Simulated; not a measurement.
## Electronic structure of C$_{2}$H$_{5}$O (SMILES [CH2+]OC) (charge +1) in real space

```tsv
atom	x (Å)	y (Å)	z (Å)
C	-1.1062	0.3526	0.3277
C	0.1901	-1.6403	-0.0089
O	-0.6678	-0.5172	-0.4342
H	-1.7359	1.1342	-0.1254
H	-0.8756	0.3426	1.4083
H	0.3706	-1.5772	1.0725
H	-0.3598	-2.5449	-0.2984
H	1.1077	-1.5389	-0.6022
```

Geometry: B3LYP-D3(BJ)/def2-SVP.

Computed with isolated molecule in a Gaussian basis; Kohn-Sham density functional theory, functional PBE0.

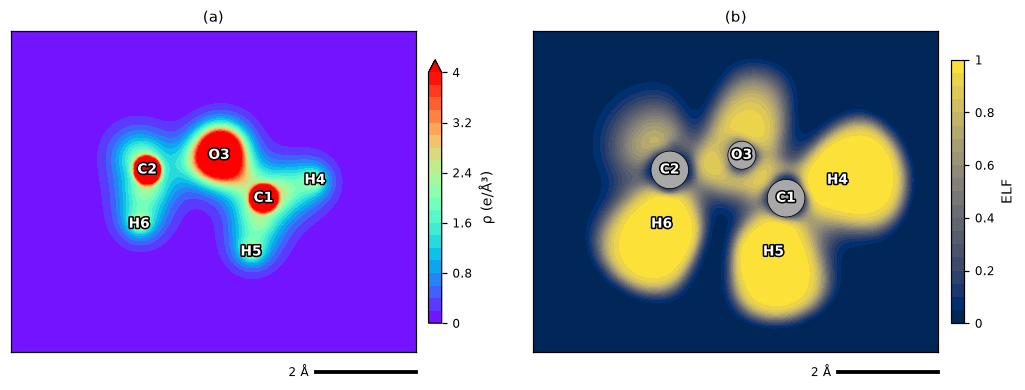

Figure 1. (a) electron density; (b) electron localisation function on the plane of atoms O3, C1 and H5. Grey discs cover the atomic cores in the ELF map.

Q: Read the bonding off the picture.

A: The section cuts through C, O and H sites. C–O (1.24 Å): ρ at the midpoint is about 3.1 e/Å³; the ELF peaks at about 0.85 between the atoms: a short, strongly polar bond. C–H (1.10 Å): ρ at the midpoint is about 2.2 e/Å³; the ELF climbs to about 1 towards the hydrogen, as it does in any bond to H; an ordinary covalent bond to hydrogen. The ELF also peaks beside O3, away from the bonds: lone-pair regions.

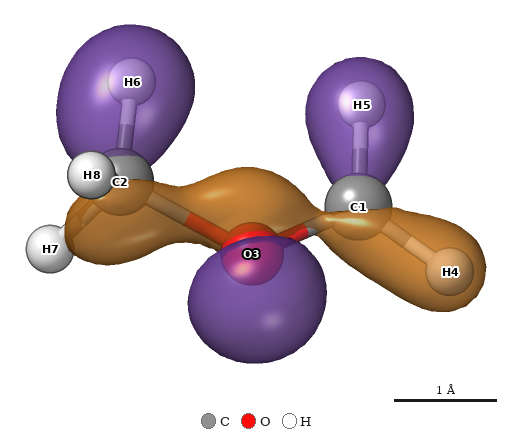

Figure 2. The HOMO at ±0.2 Å⁻³ᐟ² (orange and purple are the two phases), seen at a tilt.

Q: Where does this orbital lie, and at what energy?

A: By Hirshfeld shares it lies mainly on O3 (about 40 %), C2 (about 20 %), C1 (about 15 %), H6 (about 10 %) and H5 (about 10 %). Its energy is −16.85 eV.

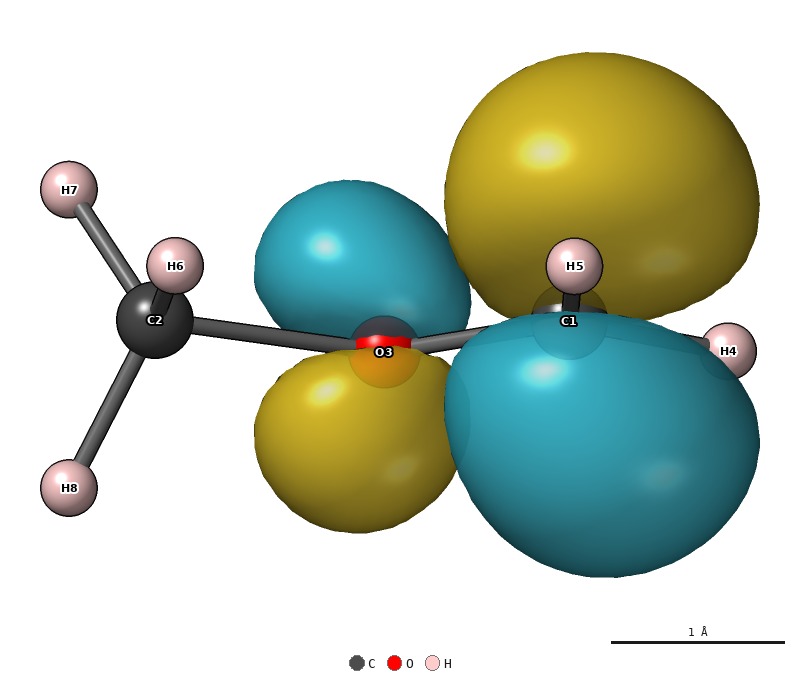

Figure 3. The LUMO at ±0.15 Å⁻³ᐟ² (yellow and cyan are the two phases), seen from one side.

Q: Describe this orbital and give its energy.

A: By Hirshfeld shares it lies mainly on C1 (about 55 %), O3 (about 25 %) and H5 (about 5 %); π-antibonding (π*) across C1–O3. Its energy is −9.03 eV.

The run behind this (8 atoms in its input) needed 4.2 s of wall time on one thread of Arm Neoverse V1. Launch command: `dft run input.yaml --threads 1 --pin off --max-ram 2610MiB --events-out events.jsonl --progress --plain --runs-dir runs`. The host was shared with other jobs. The program was a development build.
